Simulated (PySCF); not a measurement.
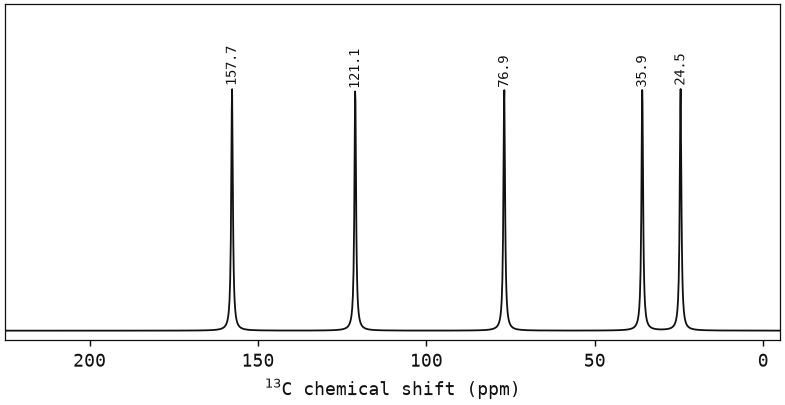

GIAO shifts, WP04/pcSseg-1 in PySCF, at a PBE0-D3(BJ)/def2-SVP geometry (no frequency check), against TMS for ¹³C computed at the same level. Gas phase, fully decoupled, line heights follow the number of nuclei, widths are arbitrary (no quadrupolar broadening); values of one conformer, averaged over nuclei that symmetry, rotation about single bonds or ring flips exchange, these motions taken as fast; other conformers aren't averaged in.

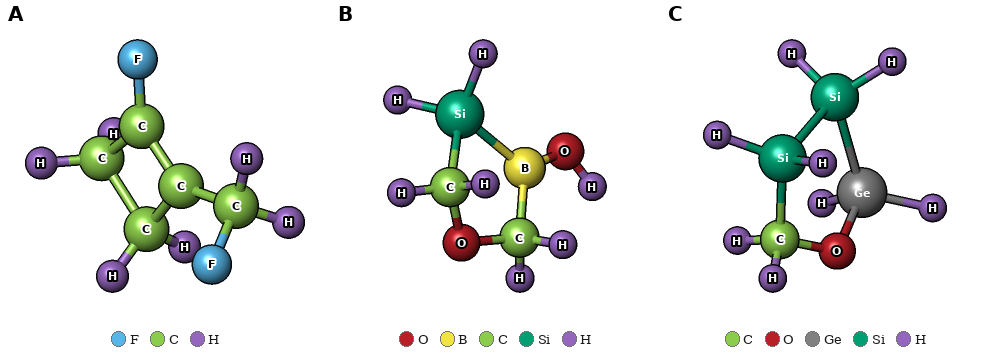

Question: Which molecule was computed? The candidates are drawn in the second picture.

Answer: Structure A, C₅H₆F₂, SMILES FCC1=C(F)CC1. Its ¹³C signals: 157.7 (1 C), 121.1 (1 C), 76.9 (1 C), 35.9 (1 C), 24.5 (1 C) ppm.

Cost: 3 timed runs behind this (WP04/pcSseg-1 NMR shielding; inputs of 13 atoms) took 12 to 17 s of wall time each, on one thread of Arm Neoverse V1 or Intel Xeon Platinum 8488C. The hosts were shared with other jobs, which can slow a run.
